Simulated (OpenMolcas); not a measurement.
# A workflow on GeH4O2 (SMILES [OH][GeH2][OH])

We compute a series of 9 runs (HF/cc-pVDZ, CASSCF(2,2)/cc-pVDZ, CASPT2(2,2)/cc-pVDZ, CASPT2[IPEA 0](2,2)/cc-pVDZ, SC-NEVPT2(2,2)/cc-pVDZ, PC-NEVPT2(2,2)/cc-pVDZ, MC-PDFT[tPBE](2,2)/cc-pVDZ, MC-PDFT[ftPBE](2,2)/cc-pVDZ, and more) of GeH4O2. 

The calculation is run with OpenMolcas 26.06.

1 further run of the same task is left out (set aside as unsound or not needed).

## (1) The molecule

GeH4O2 has 7 atoms, charge 0, and is taken as a singlet. As SMILES, `[OH][GeH2][OH]`. The O1–H4 distance was set to 1.726 Å, away from the relaxed value. At this shape a bond of the SMILES string is far longer than usual.

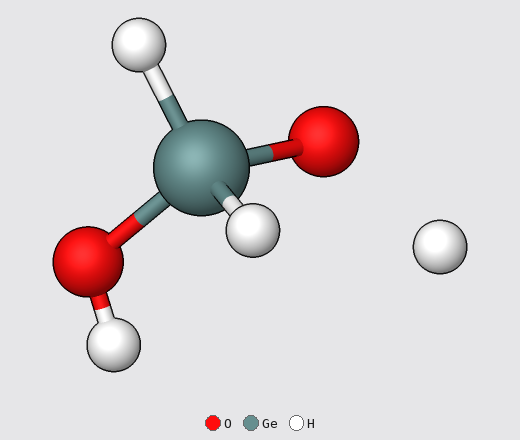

The structure, seen from a chosen angle (oxygen red, germanium teal, hydrogen white).

## (2) The energy at HF/cc-pVDZ (run 1)

input.xyz reads:

```xyz
7

O     -1.376424    -0.413840     0.584632
Ge     0.138376     0.379160     1.063832
O      1.462276    -0.796740     1.159132
H     -1.634900    -0.418700    -1.122100
H      0.478276     1.462660     0.019432
H     -0.057624     0.865260     2.495832
H      1.740476    -1.133040     0.304732
```

step1.input reads:

```
* GeH4O2 Hartree-Fock

&GATEWAY
  BasLib
  $CurrDir
  Coord
  input.xyz
  Basis
  cc-pVDZ
  Group
  NoSym

&SEWARD

&SCF
  PrOrbitals
  1 2
```

The basis set cc-pVDZ is read from a file made from the Basis Set Exchange's data (not shown).

On the command line:

```console
$ export MOLCAS_MEM=1860
$ pymolcas step1.input > step1.log
```

What it wrote:

```text
--- Start Module: gateway ---
[...]
--- Stop Module: gateway /rc=_RC_ALL_IS_WELL_ ---
--- Start Module: seward ---
[...]
      Basis functions           75
--- Stop Module: seward /rc=_RC_ALL_IS_WELL_ ---
[...]
--- Start Module: scf ---
[...]
       Convergence after  13 Iterations
[...]
::    Total SCF energy                              -2227.2573709829
[...]
      Total spin, S                                     0.0000000000
[...]
      Total electronic charge=   52.000000
      Total            charge=   -0.000000
[...]
      Dipole Moment (debye):
      Origin of the operator (angstrom)=    0.1104    0.0859    0.9845
                   X=  3.5511E-01               Y=  1.1586E+00               Z= -2.8733E+00           Total=  3.1184E+00
      Quadrupole Moment (debye*angstrom):
[...]
--- Stop Module: scf /rc=_RC_ALL_IS_WELL_ ---
[...]
```

It took 3.6 s on 1 thread of Intel Xeon 6975P-C (Granite Rapids), shared host; peak memory 0.43 GiB.

## (3) The energy at CASSCF(2,2)/cc-pVDZ (run 2)

input.xyz is that of step 2.

step2.input reads:

```
>>> EXPORT MOLCAS_PRINT=2

&GATEWAY
  BASLIB = $CurrDir
  COORD = input.xyz
  BASIS = cc-pVDZ
  GROUP = NoSym

&SEWARD

&RASSCF
  FILEORB = $CurrDir/step1.ScfOrb
  SPIN = 1
  NACTEL = 2 0 0
  INACTIVE = 25
  RAS2 = 2
  ORBLISTING = Nothing
  ORBAPPEAR = Compact
```

The basis set cc-pVDZ is read from a file made from the Basis Set Exchange's data (not shown).

On the command line:

```console
$ export MOLCAS_MEM=1860
$ pymolcas step2.input > step2.log
```

What it wrote:

```text
--- Start Module: gateway ---
[...]
--- Stop Module: gateway /rc=_RC_ALL_IS_WELL_ ---
--- Start Module: seward ---
[...]
      Basis functions           75
--- Stop Module: seward /rc=_RC_ALL_IS_WELL_ ---
[...]
--- Start Module: rasscf ---
[...]
      Number of active orbitals                  2
[...]
      Spin quantum number                      0.0
[...]
      Active orbitals                            2
[...]
      Number of CSFs                             3
[...]
      Number of root(s) required                 1
[...]
      Convergence after 17 iterations
[...]
      printout of CI-coefficients larger than  0.05 for root  1
      energy=   -2227.332306
      conf/sym  11     Coeff  Weight
             1  20  -0.93181 0.86827
             3  02   0.36294 0.13173
      Natural orbitals and occupation numbers for root  1
      sym 1:   1.736542   0.263458
      ************************************************************************************************************************
      *                                                    Final results                                                     *
[...]
::    RASSCF root number  1 Total energy:  -2227.33230644
[...]
      Total electronic charge=   52.000000
      Total            charge=   -0.000000
[...]
      Dipole Moment (debye):
      Origin of the operator (angstrom)=    0.1104    0.0859    0.9845
                   X=  7.0526E-01               Y=  1.2729E+00               Z= -1.8355E+00           Total=  2.3424E+00
      Quadrupole Moment (debye*angstrom):
[...]
--- Stop Module: rasscf /rc=_RC_ALL_IS_WELL_ ---
[...]
```

It took 5.1 s on 1 thread of Intel Xeon 6975P-C (Granite Rapids), shared host; peak memory 0.43 GiB.

Runs 3 to 7 aren't shown in full; the table further down has their settings and results.

## (4) A single-point energy at MC-PDFT[ftPBE](2,2)/cc-pVDZ (run 8)

input.xyz is that of step 3.

step8.input reads:

```
&GATEWAY
 BasLib
 $CurrDir
 Coord
 input.xyz
 Basis
 cc-pVDZ
 Group
 NoSym

&SEWARD

&RASSCF
 FileOrb
 $CurrDir/step2.RasOrb
 Spin
 1
 Nactel
 2 0 0
 Inactive
 25
 Ras2
 2
 OrbListing
 Nothing
 OrbAppear
 Compact

&MCPDFT
 KSDFT
 FT:PBE
```

The basis set cc-pVDZ is read from a file made from the Basis Set Exchange's data (not shown).

On the command line:

```console
$ export MOLCAS_MEM=1860
$ pymolcas step8.input > step8.log
```

What it wrote:

```text
--- Start Module: gateway ---
[...]
--- Stop Module: gateway /rc=_RC_ALL_IS_WELL_ ---
[...]
      Basis functions           75
[...]
--- Start Module: rasscf ---
[...]
      Number of active orbitals                  2
[...]
      Spin quantum number                      0.0
[...]
      Active orbitals                            2
[...]
      Number of CSFs                             3
[...]
      Number of root(s) required                 1
[...]
      Convergence after  4 iterations
[...]
      printout of CI-coefficients larger than  0.05 for root  1
      energy=   -2227.332306
      conf/sym  11     Coeff  Weight
             1  20  -0.93181 0.86827
             3  02   0.36295 0.13173
      Natural orbitals and occupation numbers for root  1
      sym 1:   1.736535   0.263465
      ************************************************************************************************************************
      *                                                    Final results                                                     *
[...]
::    RASSCF root number  1 Total energy:  -2227.33230644
[...]
      Total electronic charge=   52.000000
      Total            charge=   -0.000000
[...]
      Dipole Moment (debye):
      Origin of the operator (angstrom)=    0.1104    0.0859    0.9845
                   X=  7.0535E-01               Y=  1.2730E+00               Z= -1.8353E+00           Total=  2.3424E+00
      Quadrupole Moment (debye*angstrom):
[...]
--- Stop Module: rasscf /rc=_RC_ALL_IS_WELL_ ---
[...]
--- Start Module: mcpdft ---
[...]
::    MCPDFT root number  1 Total energy:  -2229.52598960
--- Stop Module: mcpdft /rc=_RC_ALL_IS_WELL_ ---
[...]
```

Wall time 3.9 s (1 thread of Intel Xeon 6975P-C (Granite Rapids), shared host); peak memory 0.43 GiB.

## (5) A single-point energy at MRCI(2,2)/cc-pVDZ (run 9)

input.xyz is that of step 4.

step9.input reads:

```
&GATEWAY
  BasLib=$CurrDir
  Coord=input.xyz
  Basis=cc-pVDZ
  Group=NoSym

&SEWARD

&RASSCF
  FileOrb=$CurrDir/step2.RasOrb
  Spin=1
  Nactel=2 0 0
  Inactive=25
  Ras2=2
  OrbListing=Nothing
  OrbAppear=Compact

&MOTRA
  LumOrb
  Frozen=11

&GUGA
  Electrons=30
  Spin=1
  Inactive=14
  Active=2
  CIAll=1

&MRCI
  SDCI
```

The basis set cc-pVDZ is read from a file made from the Basis Set Exchange's data (not shown).

On the command line:

```console
$ export MOLCAS_MEM=1860
$ pymolcas step9.input > step9.log
```

What it wrote:

```text
--- Start Module: gateway ---
[...]
--- Stop Module: gateway /rc=_RC_ALL_IS_WELL_ ---
[...]
      Basis functions           75
[...]
      Number of active orbitals                  2
[...]
      Spin quantum number                      0.0
[...]
      Active orbitals                            2
[...]
      Number of CSFs                             3
[...]
      Number of root(s) required                 1
[...]
      Convergence after  4 iterations
[...]
      printout of CI-coefficients larger than  0.05 for root  1
      energy=   -2227.332306
      conf/sym  11     Coeff  Weight
             1  20  -0.93181 0.86827
             3  02   0.36295 0.13173
      Natural orbitals and occupation numbers for root  1
      sym 1:   1.736535   0.263465
      ************************************************************************************************************************
      *                                                    Final results                                                     *
[...]
::    RASSCF root number  1 Total energy:  -2227.33230644
[...]
      Dipole Moment (debye):
      Origin of the operator (angstrom)=    0.1104    0.0859    0.9845
                   X=  7.0535E-01               Y=  1.2730E+00               Z= -1.8353E+00           Total=  2.3424E+00
      Quadrupole Moment (debye*angstrom):
[...]
--- Start Module: guga ---
[...]
--- Stop Module: guga /rc=_RC_ALL_IS_WELL_ ---
[...]
       (But an ACPF correction will be computed)
       USE THE DEFAULT ACPF G-VALUE GFAC=   6.6666666666666666E-002
[...]
                      CI ENERGY: -2227.77021979
[...]
                ACPF CORRECTION:    -0.05027683
[...]
      Total electronic charge=   52.000000
      Total            charge=    0.000000
[...]
     ACPF CORRECTION:     -0.05027683
[...]
  CI State   1     Total energy:  -2227.77021979     QDav:     -0.05431345     QACPF:     -0.05027683
[...]
```

Run time: 24 s. Hardware: 1 thread of Intel Xeon 6975P-C (Granite Rapids), shared host; peak memory 0.43 GiB.

## (6) Overview of the runs

```csv
run,level,active rule,inactive,energy (Eh),dipole moment (D) of the reference,wall time
1,HF/cc-pVDZ,–,–,-2227.257371,3.12,3.6 s
2,"CASSCF(2,2)/cc-pVDZ",frontier window,25,-2227.332306,2.34,5.1 s
3,"CASPT2(2,2)/cc-pVDZ",frontier window,25,-2227.797271,2.34,3.6 s
4,"CASPT2[IPEA 0](2,2)/cc-pVDZ",frontier window,25,-2227.799407,2.34,3.6 s
5,"SC-NEVPT2(2,2)/cc-pVDZ",frontier window,25,-2227.795770,2.34,3.6 s
6,"PC-NEVPT2(2,2)/cc-pVDZ",frontier window,25,-2227.795899,2.34,3.6 s
7,"MC-PDFT[tPBE](2,2)/cc-pVDZ",frontier window,25,-2229.204855,2.34,4.2 s
8,"MC-PDFT[ftPBE](2,2)/cc-pVDZ",frontier window,25,-2229.525990,2.34,3.9 s
9,"MRCI(2,2)/cc-pVDZ",frontier window,25,-2227.770220,2.34,24 s
```

## (7) Summary of results

```
                                                quantity           value
                  run 9, MRCI(2,2)/cc-pVDZ: total energy  -2227.77022 Eh
run 9, MRCI(2,2)/cc-pVDZ: dipole moment (CASSCF density)          2.34 D
```

Below the HF energy at the same shape and in the same basis (cc-pVDZ): CASSCF(2,2) -74.9 mEh; CASPT2(2,2) -539.9 mEh; CASPT2[IPEA 0](2,2) -542.0 mEh; SC-NEVPT2(2,2) -538.4 mEh; PC-NEVPT2(2,2) -538.5 mEh; MRCI(2,2) -512.8 mEh. Active-space methods hold only the correlation inside their space unless a perturbation or CI step follows. In run 1 a closed-shell determinant meets a far-stretched bond, which it describes badly. All runs together took 56 s, the longest 24 s.
